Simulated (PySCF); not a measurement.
# CH2BNO2: what the fields show

The calculation's input:

```
{"job": {"kind": "nmr", "xc": "PBE0", "basis": "pcSseg-2"}, "charge": 0, "multiplicity": 1}
O     -0.634235     1.183588     0.109874
B     -0.194749    -0.088990    -0.027380
O     -1.049197    -1.117763    -0.159102
C      1.336982    -0.402886    -0.036035
N      2.480931    -0.585627    -0.035626
H      0.066697     1.837143     0.196278
H     -1.970119    -0.831351    -0.142918
```

Command:

```sh
OMP_NUM_THREADS=1 python cluster_run.py task.json out
```

Geometry: PBE0-D3(BJ)/def2-SVP.

The calculation used PBE0/pcSseg-2, SCF density, gas phase, non-relativistic in PySCF.

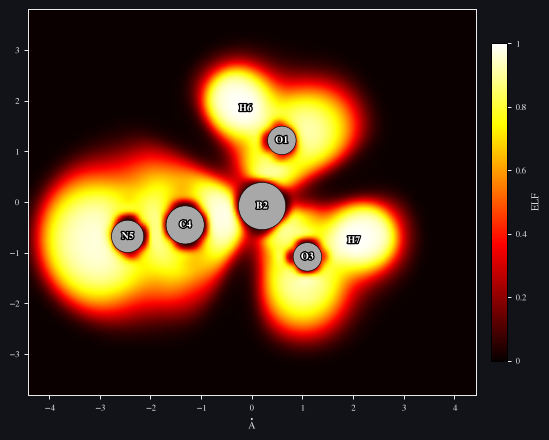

Figure 1. ELF on the molecular plane. Grey discs cover the atomic cores.

**What do the fields say about this system?**

- Atoms in the plane: O, B, C, N and H.
- C–N (1.16 Å): the ELF peaks at about 0.85 between the atoms; a multiple bond.
- B–O (1.34 Å): the ELF peaks at about 0.90 between the atoms: a polar covalent bond.
- C–B (1.56 Å): the ELF peaks at about 1 between the atoms: localised, covalent bonding.
- O–H (0.96 Å): the ELF climbs to about 1 towards the hydrogen, as it does in any bond to H: an ordinary covalent bond to hydrogen.
- The ELF also peaks beside O3, N5 and O1, away from the bonds: lone-pair regions.

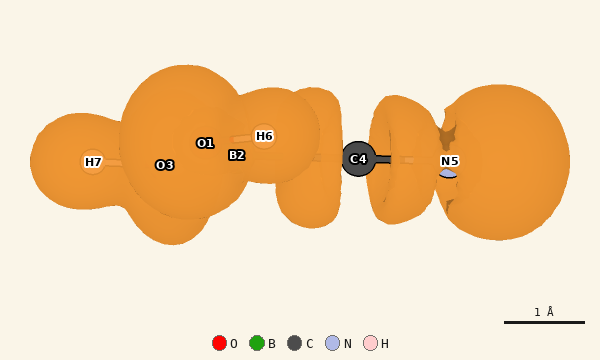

Figure 2. Isosurface of the ELF at 0.75 (orange), seen from one side. Core shells and regions of very low density are left out.

**Identify the bonds, lone pairs and shells in this picture.**

The surface consists of one region between bonded B–C atoms (shared pairs), one region on N in which the atom's valence shell and bonds are merged and two joined regions spread over several atoms (H, O), in which their bonds and any lone pairs are merged.

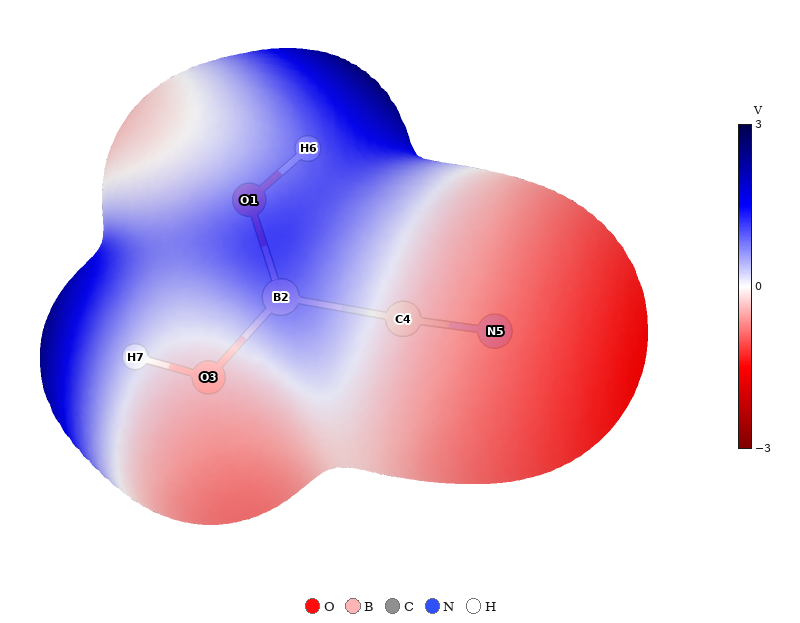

Figure 3. The molecular electrostatic potential painted on the density surface at 0.001 e/bohr³, seen at a tilt; red is negative and blue positive.

**Where is the surface potential most negative and most positive?**

The most negative region (about −1.5 V) lies over N5, the most positive (about +2.6 V) over H6. N5 is a likely acceptor of a hydrogen bond.

Timing: the PBE0/pcSseg-2 NMR shielding run behind this (7 atoms in its input) took 18 s (wall time) on one thread of Arm Neoverse V1, with a peak memory of 0.77 GiB. The host was shared, so the time is rough.
